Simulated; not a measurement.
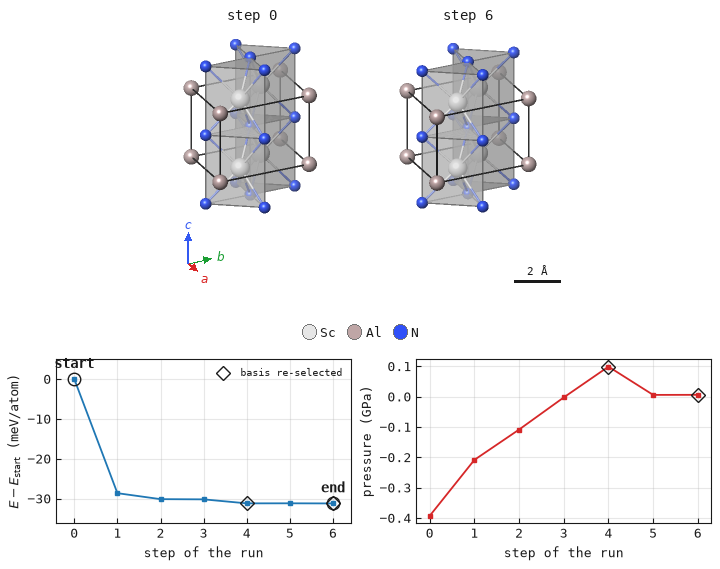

First and last geometry of a relaxation of crystalline Sc₂AlN₃ (a generated structure, set up in P6/mmm), with the history of the run. A polyhedral model of the cell of the calculation, seen slightly off an axis.

Level of theory: DFT PBE, scalar-relativistic, plane waves, PAW.

Input
```yaml
crystal:
  lattice:
    - [5.41742997, 0.0, 0.0]
    - [-2.70871498, 4.69163198, 0.0]
    - [0.0, 0.0, 3.10335141]
  atoms:
    - { symbol: Sc, position: [0.33333333, 0.66666667, 0.0] }
    - { symbol: Sc, position: [0.66666667, 0.33333333, 0.0] }
    - { symbol: Al, position: [0.0, 0.0, 0.0] }
    - { symbol: "N", position: [0.5, 0.0, 0.5] }
    - { symbol: "N", position: [0.5, 0.5, 0.5] }
    - { symbol: "N", position: [0.0, 0.5, 0.5] }
basis:
  ecutwfc: 420
kpoints:
  mp_grid: { grid: [12, 12, 12] }
hamiltonian:
  xc: pbe
scf:
  occupations: { method: gaussian, width: 0.1 }
output:
  forces: true
  stress: true
  eigenvalues: true
relax:
  adjacent_minimum: "off"
  f_tol: 0.01
  max_steps: 80
  cell: { stress_tol: 0.05 }
```

Command:
```bash
dft run input.yaml --threads 1 --pin off --max-ram 2560MiB --backend cpu --events-out ev --progress --plain --runs-dir out
```

Q: Did the run converge, and what did it change?

A: It converged. The atoms keep their places relative to the cell (all moves are under 0.005 Å). The drawn cell changes as follows: a = b 5.417 → 5.580 Å (+3.0 %), c 3.103 → 2.974 Å (−4.2 %); the volume changes by +1.7 %. Among the contacts that change: Sc1–Sc1 3.103 → 2.974 Å, Sc1–Sc2 3.128 → 3.222 Å, Sc1–N4 2.203 → 2.192 Å. Among the angles between lasting bonds that change: Sc1–N5–Sc2 90.4° → 94.6°, N4–Sc2–N4 89.6° → 85.4°, Sc1–N5–Sc1 89.6° → 85.4°. The space group stays P6/mmm (No. 191). After 4 accepted moves (6 points after the start) the energy has fallen by 31.2 meV per atom. All forces vanish by symmetry, so only the cell relaxes. Pressure: −0.39 GPa at the start and 0.01 GPa at the end. The SCF was repeated twice at an unchanged geometry on a basis and grid sized afresh for the cell, which shifted the energy by 1.0 meV per atom at most.

```
step  E − E(0), meV/atom  pressure, GPa  volume, Å³/atom                      note
   0                0.00          -0.39           13.146                          
   1              -28.63          -0.21           13.427                          
   2              -30.13          -0.11           13.369                          
   3              -30.18           0.00           13.353                          
   4              -31.18           0.10           13.353  same geometry, new basis
   5              -31.17           0.01           13.369                          
   6              -31.20           0.01           13.369  same geometry, new basis
```

Cost: the PBE cell relaxation behind this (6 atoms in its input) needed 1.7 min (wall time) on one thread of Arm Neoverse V2, with a peak memory of 0.51 GiB. The host was shared with other jobs. The program was a development build.
